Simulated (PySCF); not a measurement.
# C$_{6}$H$_{6}$O$_{4}$Ra: single-point calculation

The run: single-point calculation of C$_{6}$H$_{6}$O$_{4}$Ra (Ra(mal)2). Method and program: RKS r2SCAN, Ra CRENBL with ECP78, O def2-SVP, C def2-SVP, H def2-SVP; non-relativistic Hamiltonian with a scalar-relativistic core potential; density fitting (PySCF 2.14.0).

It belongs to a series of runs on one base structure; here: finer grid at the relaxed geometry.

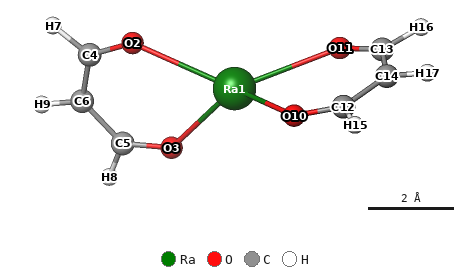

**Figure 1.** The input geometry (ball-and-stick view, seen at a tilt; atoms are numbered from 1 in the order of the input). Sticks mark near contacts. Bond lengths as drawn: C–C 1.41 Å, C–H 1.09 to 1.12 Å, C–O 1.26 Å and O–Ra 2.67 Å.

Input
```python
mol = gto.M(atom='''
Ra    -0.00000    -0.00000    -0.00000
O      1.04543     1.04543     2.22557
O     -1.04543    -1.04543     2.22557
C      0.88547     0.88547     3.46572
C     -0.88547    -0.88547     3.46572
C     -0.00000    -0.00000     4.11284
H      1.51258     1.51258     4.14400
H     -1.51258    -1.51258     4.14400
H     -0.00000    -0.00000     5.20645
O      1.04543    -1.04543    -2.22557
O     -1.04543     1.04543    -2.22557
C      0.88547    -0.88547    -3.46572
C     -0.88547     0.88547    -3.46572
C      0.00000     0.00000    -4.11284
H      1.51258    -1.51258    -4.14400
H     -1.51258     1.51258    -4.14400
H      0.00000     0.00000    -5.20645''',
    basis={'Ra': 'CRENBL', 'O': 'def2-SVP', 'C': 'def2-SVP', 'H': 'def2-SVP'},
    ecp={'Ra': 'CRENBL'},
    charge=0, spin=0)
mf = dft.RKS(mol, xc='R2SCAN')
mf.grids.atom_grid = (75, 302)  # f atoms: at least (60, 302), unpruned
mf = mf.density_fit()  # Ra AutoAux, O def2-universal-JKFIT, C def2-universal-JKFIT, H def2-universal-JKFIT
mf.conv_tol = 1e-09; mf.max_cycle = 55
mf.kernel(dm0)
```

The script is an equivalent of the set-up of the self-consistent field. The run itself was carried out by a driver, which started from the orbitals of the step before it where there was one and computed the further properties.

Run on 4 threads of Arm Neoverse V2, 24 GiB of memory available, shared host.

Launched with:
```bash
OMP_NUM_THREADS=4 python <driver script>
```

What the program printed
```
init E= -556.711094498566
  HOMO = -0.199041930930955  LUMO = -0.0660866697290205  gap/eV = 3.61790
cycle= 1 E= -556.71109504375  delta_E= -5.45e-07  |g|= 0.00236  |ddm|= 0.00632
  HOMO = -0.199011040864923  LUMO = -0.0661097719836104  gap/eV = 3.61643
cycle= 2 E= -556.71108885364  delta_E= 6.19e-06  |g|= 0.00591  |ddm|= 0.0086
  HOMO = -0.199053721070169  LUMO = -0.0661280385554875  gap/eV = 3.61709
cycle= 3 E= -556.711096141616  delta_E= -7.29e-06  |g|= 0.000327  |ddm|= 0.00661
  HOMO = -0.199043454601641  LUMO = -0.0661068320810906  gap/eV = 3.61739
cycle= 4 E= -556.711096167232  delta_E= -2.56e-08  |g|= 8.74e-05  |ddm|= 0.000481
  HOMO = -0.199041034739514  LUMO = -0.0661063812556594  gap/eV = 3.61734
cycle= 5 E= -556.71109616832  delta_E= -1.09e-09  |g|= 5.72e-05  |ddm|= 0.000166
  HOMO = -0.19904146356681  LUMO = -0.0661075140776534  gap/eV = 3.61732
cycle= 6 E= -556.711096169132  delta_E= -8.13e-10  |g|= 9.88e-06  |ddm|= 7.96e-05
  HOMO = -0.199042874730564  LUMO = -0.0661079902658529  gap/eV = 3.61734
Extra cycle  E= -556.711096169054  delta_E= 7.78e-11  |g|= 2.02e-05  |ddm|= 3.44e-05
converged SCF energy = -556.711096169054
```

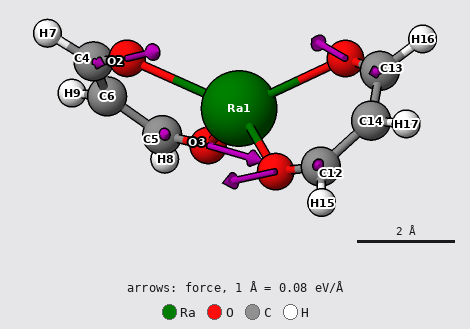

**Figure 2.** Forces on the atoms as pink arrows (ball-and-stick view, seen at a tilt; atoms are numbered from 1 in the order of the input); the smallest are left out. The largest act on all 4 O atoms (0.12 eV/Å). The geometry is not a stationary point of this energy.

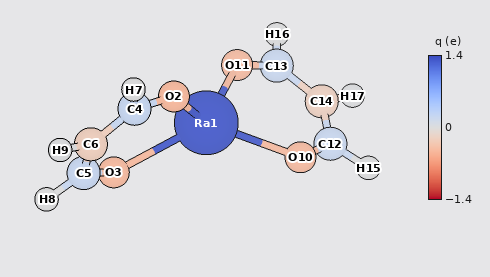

**Figure 3.** Mulliken charges, as the colour of each atom (ball-and-stick view, seen at a tilt; atoms are numbered from 1 in the order of the input). By element: Ra +1.32, O −0.45, C −0.22 to +0.22 and H +0.01 to +0.02 e.

Key numbers

```json
{"quantity": "outcome", "value": "converged"}
{"quantity": "total energy", "value": "−556.711096 hartree"}
{"quantity": "HOMO", "value": "−5.42 eV"}
{"quantity": "LUMO", "value": "−1.80 eV"}
{"quantity": "largest force (length of the vector)", "value": "0.115 eV/Å"}
{"quantity": "dipole moment", "value": "0.00 D"}
{"quantity": "wall time", "value": "18 s (CPU time 73 s)"}
{"quantity": "peak memory", "value": "4.1 GiB"}
```
